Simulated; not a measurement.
**BF$_{2}$H$_{4}$N···H$_{2}$O: density, localisation and related maps**

```xyz
11

B    -0.3421   -1.0543   -0.4830
H     0.6503   -1.2185   -1.1857
F    -1.4716   -1.7115   -0.9035
F    -0.0996   -1.2615    0.8891
H     0.0117    1.0425    0.0048
N    -0.7048    0.5401   -0.5586
H     2.1456    0.8868    1.0464
O     1.2387    1.0404    1.3342
H    -0.7071    0.8816   -1.5188
H    -1.6273    0.7098   -0.1530
H     0.9062    0.1446    1.5279
```

These are results of RKS PBE0-D4/def2-SVP, not measurements.

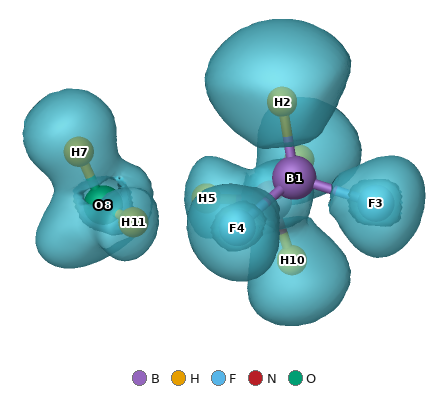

Figure 1. Isosurface of the ELF at 0.75 (cyan), seen from one side. Core shells and regions of very low density are left out.

> Describe the localisation domains.

At this value the surface marks out one region around a hydrogen nucleus, two regions on F in which the atom's valence shell and bonds are merged, one joined region spread over several atoms (H, N), in which their bonds and any lone pairs are merged and one joined region spread over several atoms (H, O), in which their bonds and any lone pairs are merged. Along the contacts the grid gives the following. O8···H5 (1.81 Å): the ELF dips to about 0.15 between them (by its geometry a hydrogen bond between the two molecules, with no shared pair). B–F (1.37 Å): the ELF peaks at about 0.85 between the atoms (a polar covalent bond).

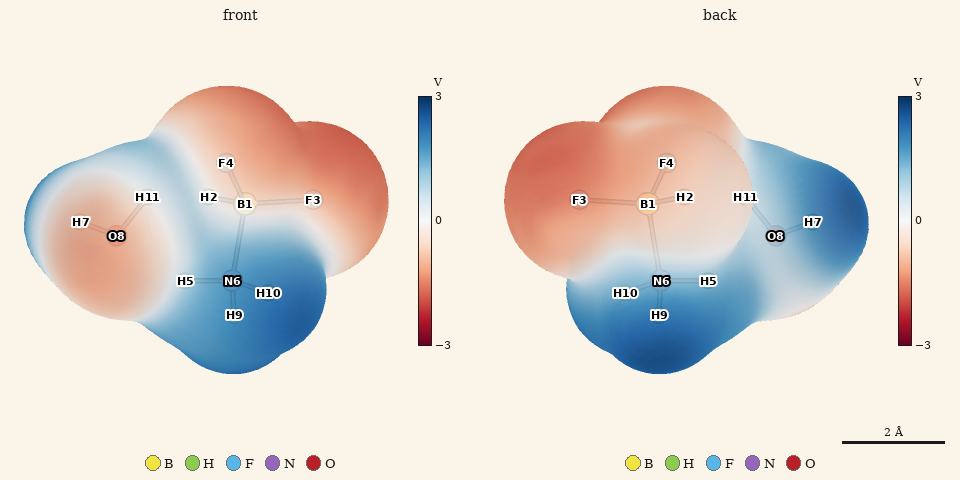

Figure 2. The electrostatic potential painted on the density surface at 0.002 e/bohr³, seen from the front and from behind; the colour scale runs from red (negative) to blue (positive).

> Which sites attract a positive test charge, and which a negative one?

A positive charge is drawn to the negative regions and a negative charge to the positive ones. The most negative region (about −1.8 V) lies over F3, the most positive (about +2.7 V) over H7 and H9.

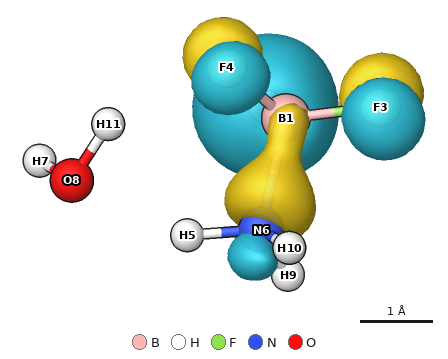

Figure 3. The HOMO at ±0.15 Å⁻³ᐟ² (yellow and cyan are the two phases), seen across its widest extent.

> What is the character of this orbital?

It lies mainly on H2 (about 35 %), B1 (about 25 %), F3 (about 15 %), F4 (about 15 %) and N6 (about 10 %). Its energy is −8.18 eV.

Timing: the PBE0-D4/def2-SVP relaxation behind this (11 atoms in its input) took 59 s of wall time on 2 threads of Intel Xeon Platinum 8488C (Sapphire Rapids), with a peak memory of 0.23 GiB. Command: `dft run input.yaml --threads 2 --pin off --max-ram 3072MiB --backend cpu --events-out ev --progress --plain --runs-dir out`. The host was shared with other jobs. The program was a development build.
